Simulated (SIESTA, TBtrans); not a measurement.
# Green-function transport: 2 layers of LiF(001) between Fe(100) leads (relaxed at zero bias, lead layers held), part 3 of 5

Which level of theory is enough for the transmission of 2 layers of LiF(001) between Fe(100) leads (relaxed at zero bias, lead layers held)? The current runs along the third cell vector; the first and last atoms are layers of the leads.

SIESTA 5.4.2 and TBtrans 5.4.2; PBE, numerical atomic orbitals (DZP), PseudoDojo norm-conserving files converted to PSML; other levels are named step by step (the session's first sound run).

So far. Step 2 (Relaxation with the leads held): The path lists 3 of the run's 4 geometries; the energy of the last one is missing from the table. From the first geometry to the last the energy changes by -0.0725 eV. Step 3 (The electrode): SIESTA lists orbital radii in bohr. The longest on the lead's atoms, 6.58 bohr, is 3.48 Å, so two such orbitals overlap up to 6.96 Å; the nearest atoms of layers two apart are 10.11 Å apart.

## (4) Self-consistent junction, 0 V, case PBE, DZP, periodic

This step: PBE, numerical atomic orbitals (DZP), PseudoDojo norm-conserving files converted to PSML; periodic run of the junction (SIESTA 5.4.2).

System of this step: 2 layers of LiF(001) between Fe(100) leads as built, then relaxed. The cell holds 20 atoms: 16 Fe, 2 F and 2 Li. Cell: a = 2.830 Å, b = 2.830 Å, c = 27.655 Å, α = 90.0°, β = 90.0°, γ = 90.0°. Regions: left electrode layer, 6 atoms (6 Fe); scattering region, 8 atoms (4 Fe, 2 F and 2 Li); right electrode layer, 6 atoms (6 Fe). The structure's axis is c.

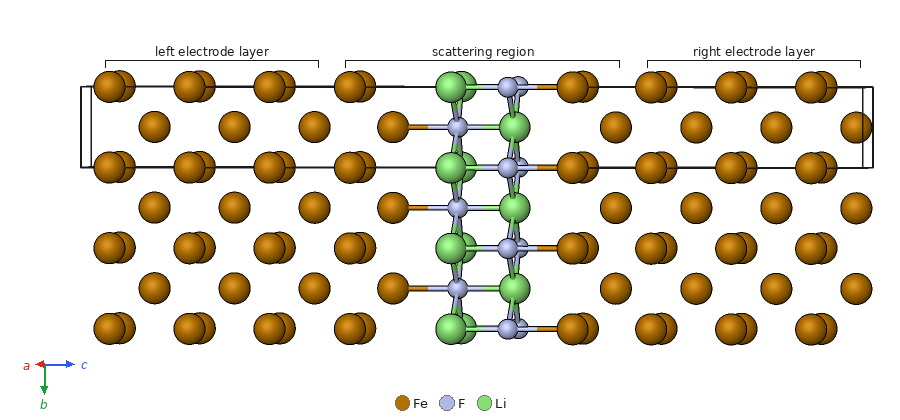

The cell of this step (iron orange, fluorine light blue, lithium green). 1×3×1 cells are drawn. Some periodic images of atoms are drawn too.

The junction runs as a periodic cell, and its Hamiltonian is saved for the transmission.

Contents of DEV.fdf:

```
SystemLabel DEV
NumberOfAtoms 20
NumberOfSpecies 3
%block ChemicalSpeciesLabel
  1 26 Fe
  2 9 F
  3 3 Li
%endblock ChemicalSpeciesLabel
LatticeConstant 1.0 Ang
%block LatticeVectors
  2.830000 0.000000 0.000000
  0.000000 2.830000 0.000000
  0.000000 0.000000 27.655000
%endblock LatticeVectors
AtomicCoordinatesFormat Ang
%block AtomicCoordinatesAndAtomicSpecies
  0.000000 0.000000 0.707500 1
  1.415000 1.415000 2.122500 1
  0.000000 0.000000 3.537500 1
  1.415000 1.415000 4.952500 1
  0.000000 0.000000 6.367500 1
  1.415000 1.415000 7.782500 1
  0.000000 0.000000 9.214098 1
  1.415000 1.415000 10.563500 1
  1.415000 1.415000 12.849931 2
  0.000000 0.000000 12.790587 3
  0.000000 0.000000 14.805066 2
  1.415000 1.415000 14.864414 3
  0.000000 0.000000 17.091498 1
  1.415000 1.415000 18.440909 1
  0.000000 0.000000 19.872500 1
  1.415000 1.415000 21.287500 1
  0.000000 0.000000 22.702500 1
  1.415000 1.415000 24.117500 1
  0.000000 0.000000 25.532500 1
  1.415000 1.415000 26.947500 1
%endblock AtomicCoordinatesAndAtomicSpecies
%block DM.InitSpin
  1 2.50
  2 2.50
  3 2.50
  4 2.50
  5 2.50
  6 2.50
  7 2.50
  8 2.50
  13 2.50
  14 2.50
  15 2.50
  16 2.50
  17 2.50
  18 2.50
  19 2.50
  20 2.50
%endblock DM.InitSpin
XC.Functional GGA
XC.Authors PBE
PAO.BasisSize DZP
PAO.EnergyShift 0.01 Ry
PAO.SplitNorm 0.15
Mesh.Cutoff 300 Ry
ElectronicTemperature 300 K
Spin polarized
MaxSCFIterations 200
SCF.MustConverge true
SCF.DM.Tolerance 0.0001
SCF.H.Tolerance 0.001 eV
SCF.Mixer.Method Pulay
SCF.Mixer.Weight 0.05
SCF.Mixer.History 10
WriteMullikenPop 1
PAO.Polarization.NonPerturbative true
%block kgrid.MonkhorstPack
  10 0 0 0.0
  0 10 0 0.0
  0 0 2 0.0
%endblock kgrid.MonkhorstPack
%block TS.Elecs
  Left
  Right
%endblock TS.Elecs
%block TS.Elec.Left
  HS ELEC.TSHS
  DM-init bulk
  chemical-potential Left
  semi-inf-direction -A3
  electrode-position 1
  bulk true
  Eta 0.0001 eV
  Out-of-core true
  tbt.Out-of-core false
%endblock TS.Elec.Left
%block TS.Elec.Right
  HS ELEC.TSHS
  DM-init bulk
  chemical-potential Right
  semi-inf-direction +A3
  electrode-position end -1
  bulk true
  Eta 0.0001 eV
  Out-of-core true
  tbt.Out-of-core false
%endblock TS.Elec.Right
%block TS.ChemPots
  Left
  Right
%endblock TS.ChemPots
%block TS.ChemPot.Left
  mu V/2
  contour.eq
    begin
      C-Left
      T-Left
    end
%endblock TS.ChemPot.Left
%block TS.Contour.C-Left
  part circle
  from -110.0 eV + V/2 to -10 kT + V/2
  points 40
  method g-legendre
%endblock TS.Contour.C-Left
%block TS.Contour.T-Left
  part tail
  from prev to inf
  points 10
  method g-fermi
%endblock TS.Contour.T-Left
%block TS.ChemPot.Right
  mu -V/2
  contour.eq
    begin
      C-Right
      T-Right
    end
%endblock TS.ChemPot.Right
%block TS.Contour.C-Right
  part circle
  from -110.0 eV - V/2 to -10 kT - V/2
  points 40
  method g-legendre
%endblock TS.Contour.C-Right
%block TS.Contour.T-Right
  part tail
  from prev to inf
  points 10
  method g-fermi
%endblock TS.Contour.T-Right
TS.Elecs.Neglect.Principal true
TS.Contours.Eq.Pole 2.5 eV
%block TS.Contours.nEq
  neq
%endblock TS.Contours.nEq
%block TS.Contour.nEq.neq
  part line
  from -|V|/2 - 5 kT to |V|/2 + 5 kT
  delta 0.02 eV
  method mid-rule
%endblock TS.Contour.nEq.neq
Diag.ParallelOverK true
SaveElectrostaticPotential true
DM.UseSaveDM true
SolutionMethod diagon
TS.HS.Save true
```

Launch:

```
$ OMP_NUM_THREADS=1 mpirun -n 4 siesta DEV.fdf > periodic.scf0.out
```

Log:

```text
[set-up: chosen lines alone; mixer, timer, moment and ruler lines and repeats of a warning are left out throughout]
                           *  WELCOME TO SIESTA  *
reinit: Reading from file DEV.fdf
reinit: System Label: DEV
Semicore shell(s) with  8 electrons included in the valence for Fe
Semicore shell(s) with  2 electrons included in the valence for Li
# WARNING: This information might be incomplete!
siesta: System type = bulk
initatomlists: Number of atoms, orbitals, and projectors:     20   342   330
redata: Spin configuration                          = collinear
redata: Mesh Cutoff                                 =   300.0000 Ry
redata: Max. number of SCF Iter                     =      200
Total number of electrons:   276.000000
siesta: k-grid: Number of k-points = 116
Attempting to read DM from file... Failed...
InitMesh: MESH = 30 x 30 x 300 = 270000
InitMesh: Mesh cutoff (required, used) =   300.000   310.579 Ry
[...]
iscf     Eharris(eV)        E_KS(eV)     FreeEng(eV)     dDmax    Ef(eV) dHmax(eV)
   scf:    1   -55897.525366   -56180.713358   -56180.755330  0.502658 -2.334956 67.789494
   scf:    2   -33537.208395   -49022.422835   -49022.487095  0.912512 -2.893871680.775963
   scf:    3   -54230.137701   -56120.204681   -56120.252749  0.875554 -2.842704114.392225
   scf:    4   -56173.170008   -56194.543867   -56194.591546  0.194657 -3.028731 61.653591
   scf:    5   -56296.585038   -56271.600736   -56271.651302  0.158908 -3.554426 20.355798
   scf:    6   -56291.417700   -56285.424492   -56285.469134  0.072787 -4.266797 10.081998
   scf:    7   -56250.376770   -56275.618940   -56275.660844  0.064057 -4.582673 32.570948
   scf:    8   -56289.015794   -56289.252354   -56289.296711  0.059310 -4.847170 11.736793
   scf:    9   -56288.950486   -56289.380233   -56289.420670  0.041749 -4.920473 13.030346
   scf:   10   -56290.634891   -56290.177198   -56290.218662  0.020547 -4.930103 10.671063
   scf:   11   -56292.265179   -56291.707649   -56291.753077  0.028274 -4.929032  2.877770
   scf:   12   -56291.865824   -56291.803346   -56291.848199  0.008010 -4.889979  1.749531
   scf:   13   -56291.842304   -56291.825992   -56291.870973  0.003982 -4.891747  1.201229
   scf:   14   -56291.846897   -56291.836878   -56291.881805  0.001115 -4.891178  0.971600
   scf:   15   -56292.058824   -56291.945125   -56291.987549  0.023191 -4.880766  0.645892
   scf:   16   -56291.973690   -56291.959482   -56292.001682  0.005350 -4.882025  0.520440
   scf:   17   -56291.968237   -56291.963849   -56292.005948  0.001675 -4.882963  0.483776
   scf:   18   -56291.975442   -56291.969639   -56292.011587  0.001944 -4.884560  0.456337
   scf:   19   -56291.972733   -56291.971382   -56292.013343  0.000528 -4.884278  0.351464
   scf:   20   -56291.991459   -56291.983224   -56292.024544  0.006453 -4.879788  0.248305
   scf:   21   -56291.985487   -56291.984733   -56292.025899  0.000661 -4.879433  0.060518
   scf:   22   -56291.986826   -56291.985885   -56292.026729  0.001279 -4.877855  0.125704
   scf:   23   -56291.986745   -56291.986351   -56292.027084  0.000543 -4.877619  0.061837
   scf:   24   -56291.986668   -56291.986522   -56292.027173  0.000234 -4.877314  0.090639
   scf:   25   -56291.987037   -56291.986787   -56292.027368  0.000297 -4.877002  0.073766
   scf:   26   -56291.988393   -56291.987575   -56292.027842  0.001420 -4.876388  0.056296
   scf:   27   -56291.987995   -56291.987794   -56292.027969  0.000474 -4.875594  0.039858
   scf:   28   -56291.988014   -56291.987907   -56292.028062  0.000300 -4.875355  0.020682
   scf:   29   -56291.988063   -56291.987984   -56292.028130  0.000407 -4.875145  0.020511
   scf:   30   -56291.988181   -56291.988082   -56292.028180  0.000312 -4.875145  0.011896
   scf:   31   -56291.988214   -56291.988148   -56292.028210  0.000213 -4.875184  0.009598
   scf:   32   -56291.988242   -56291.988195   -56292.028228  0.000121 -4.875255  0.008164
   scf:   33   -56291.988346   -56291.988270   -56292.028261  0.000293 -4.875278  0.008823
   scf:   34   -56291.988344   -56291.988307   -56292.028272  0.000142 -4.875155  0.007573
   scf:   35   -56291.988399   -56291.988353   -56292.028293  0.000314 -4.875125  0.006176
   scf:   36   -56291.988406   -56291.988379   -56292.028301  0.000100 -4.875129  0.006224
   scf:   37   -56291.988485   -56291.988432   -56292.028315  0.000229 -4.875061  0.005444
   scf:   38   -56291.988608   -56291.988518   -56292.028333  0.000368 -4.874974  0.003991
   scf:   39   -56291.988592   -56291.988555   -56292.028338  0.000138 -4.874893  0.003840
   scf:   40   -56291.988598   -56291.988576   -56292.028342  0.000159 -4.874818  0.002831
   scf:   41   -56291.988637   -56291.988606   -56292.028345  0.000140 -4.874760  0.002071
   scf:   42   -56291.988615   -56291.988611   -56292.028345  0.000038 -4.874744  0.001769
   scf:   43   -56291.988627   -56291.988619   -56292.028347  0.000091 -4.874756  0.001351
   scf:   44   -56291.988635   -56291.988627   -56292.028348  0.000076 -4.874757  0.000791
SCF Convergence by DM+H criterion
max |DM_out - DM_in|         :     0.0000762176
max |H_out - H_in|      (eV) :     0.0007909157
SCF cycle converged after 44 iterations
[...]
siesta: E_KS(eV) =           -56291.9886
[...]
Max    0.240092    constrained
[...]
siesta: Final energy (eV):
siesta:  Band Struct. =   -9852.841520
siesta:       Kinetic =   26276.268151
siesta:       Hartree =   36660.679229
siesta:         Edftu =       0.000000
siesta:       Eso     =       0.000000
siesta:    Ext. field =       0.000000
siesta:         Exch. =   -7703.295427
siesta:         Corr. =    -441.068231
siesta:     Bulk bias =       0.000000
siesta:   Exch.-corr. =   -8144.363658
siesta:  Ion-electron = -101210.954213
siesta:       Ion-ion =   -9873.618136
siesta:       Ekinion =       0.000000
siesta: D3 dispersion =       0.000000
siesta:         Total =  -56291.988627
siesta:         Fermi =      -4.874757
siesta: Atomic forces (eV/Ang):
siesta:      1   -0.000000   -0.000000   -0.054627
siesta:      2    0.000000   -0.000000    0.016160
siesta:      3   -0.000000   -0.000000   -0.043318
siesta:      4    0.000000   -0.000000   -0.022643
siesta:      5    0.000000   -0.000000   -0.170348
siesta:      6    0.000000   -0.000000   -0.240080
siesta:      7   -0.000000    0.000000    0.114545
siesta:      8    0.000000    0.000000   -0.046156
siesta:      9    0.000000    0.000000   -0.042615
siesta:     10   -0.000000   -0.000000   -0.057748
siesta:     11    0.000000   -0.000000    0.042760
siesta:     12    0.000000    0.000000    0.057629
siesta:     13    0.000000    0.000000    0.046220
siesta:     14    0.000000    0.000000   -0.114607
siesta:     15    0.000000    0.000000    0.240092
siesta:     16    0.000000   -0.000000    0.170329
siesta:     17   -0.000000    0.000000    0.022634
siesta:     18    0.000000   -0.000000    0.043325
siesta:     19    0.000000    0.000000   -0.016160
siesta:     20    0.000000    0.000000    0.054622
siesta: ----------------------------------------
siesta:    Tot    0.000000   -0.000000    0.000015
[...]
WARNING: BASIS_ENTHALPY and BASIS_HARRIS_ENTHALPY files are deprecated. They will be removed in future releases.
[...]
Mulliken Atomic Populations:
Atom #   charge [q] valence [e]      Sz [e]  Species
     1    -0.000315   16.000315    2.202164  Fe
     2    -0.000721   16.000721    2.218173  Fe
     3    -0.001198   16.001198    2.229568  Fe
     4     0.000364   15.999636    2.251841  Fe
     5    -0.005526   16.005526    2.287408  Fe
     6     0.022421   15.977579    2.435659  Fe
     7    -0.189705   16.189705    2.351551  Fe
     8     0.332499   15.667501    3.068656  Fe
     9    -0.343302    7.343302    0.024533  F
    10     0.185477    2.814523   -0.040283  Li
    11    -0.343303    7.343303    0.024533  F
    12     0.185475    2.814525   -0.040284  Li
    13     0.332513   15.667487    3.068668  Fe
    14    -0.189701   16.189701    2.351555  Fe
    15     0.022414   15.977586    2.435648  Fe
    16    -0.005529   16.005529    2.287407  Fe
    17     0.000363   15.999637    2.251840  Fe
    18    -0.001195   16.001195    2.229568  Fe
    19    -0.000718   16.000718    2.218172  Fe
    20    -0.000313   16.000313    2.202164  Fe
-------------------------------------------
 Total    -0.000000               38.058542
[...]
Job completed
Job completed
```

It took 8 min on 4 MPI ranks of Arm Neoverse V1, shared host; peak memory 1.1 GiB.

This step gave:

```yaml
free_energy: -56292.0283 eV
fermi_energy: -4.875 eV
orbitals: 342
```

Mulliken moment by atom:

```csv
atom,Mulliken moment (μB)
Fe1,2.20
Fe2,2.22
Fe3,2.23
Fe4,2.25
Fe5,2.29
Fe6,2.44
Fe7,2.35
Fe8,3.07
F9,0.03
Li10,-0.04
F11,0.03
Li12,-0.04
Fe13,3.07
Fe14,2.35
Fe15,2.44
Fe16,2.29
Fe17,2.25
Fe18,2.23
Fe19,2.22
Fe20,2.20
```

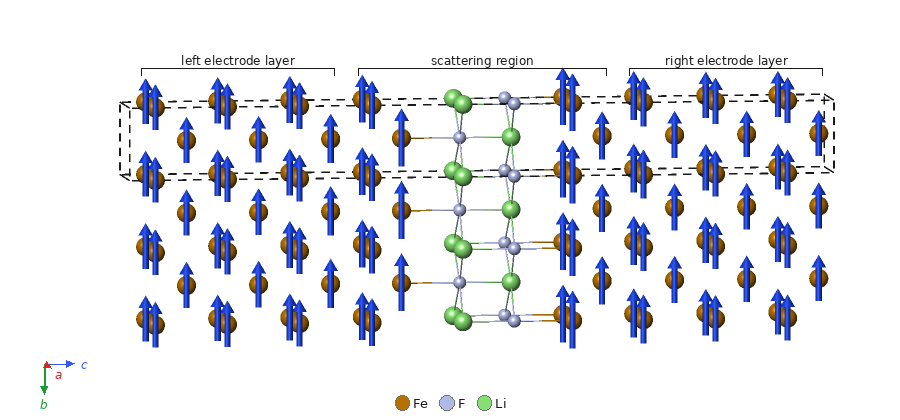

Mulliken moment as arrows, the longest 3.07 μB. Up and down stand for the sign. Arrows give size and sign along the axis of quantisation, drawn up and down the page. 1×3×1 cells are drawn. Some periodic images of atoms are drawn too.

The potential energy less E_F, planar mean oscillates, so the rows of the table below give means over windows of 1.43 Å about each position, cut where the curve ends. Its first 14 maxima inside the range that stand out by 2 % of the span (Å: eV): 1.4: -5.95, 2.9: -5.94, 4.2: -5.89, 5.6: -5.95, 7.1: -5.95, 8.5: -5.81, 9.9: -7.27, 11.8: 0.212, 13.8: 0.378, 15.9: 0.212, 17.8: -7.27, 19.2: -5.81, 20.6: -5.96, 22.0: -5.95. Its first 14 minima: 0.7: -22.5, 2.1: -22.6, 3.5: -22.5, 5.0: -22.6, 6.4: -22.6, 7.7: -22.5, 9.2: -22.9, 10.6: -22.8, 12.8: -13.7, 14.8: -13.7, 17.1: -22.8, 18.4: -22.9, 19.9: -22.5, 21.3: -22.6.

Electrostatic, planar mean. The potential energy less E_F, planar mean by z; means over each step:

```csv
z (Å),"potential energy less E_F, planar mean (eV)"
0.71,-13.3
2.15,-13.3
3.58,-13.3
5.01,-13.3
6.44,-13.3
7.87,-13.3
9.30,-13.8
10.73,-12.7
12.16,-3.87
13.59,-3.26
15.02,-6.69
16.45,-7.60
17.88,-14.8
19.31,-13.3
20.74,-13.4
22.17,-13.4
23.60,-13.4
25.03,-13.4
26.46,-13.4
```

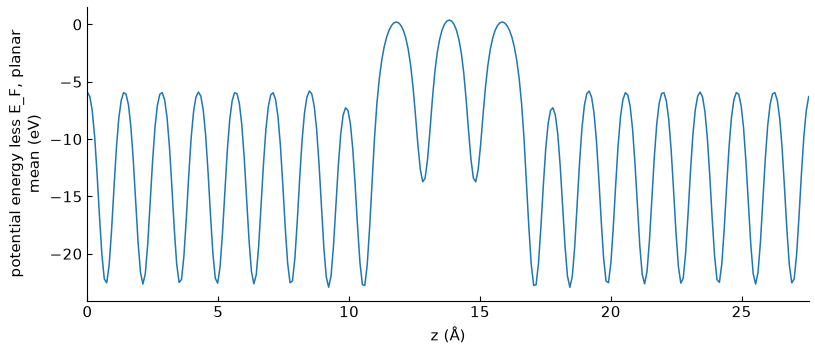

Potential energy less E_F, planar mean, plotted against z.

This run is periodic; the leads' self-energies come in only at the next step.

[end of part 3 of 5]

[Logs are printed without paths, hosts, clocks, repeated set-up lines and the standing remarks that a program may print on its own settings, such as how far it seeks lower states.]

[Hosts, paths, dates, database ids (printed as entryN), source tags and the programs' standing remarks are cut or masked in the printed files.]

[The hand estimate by Mott's formula is printed only where it lies within 25 % of the full integral.]
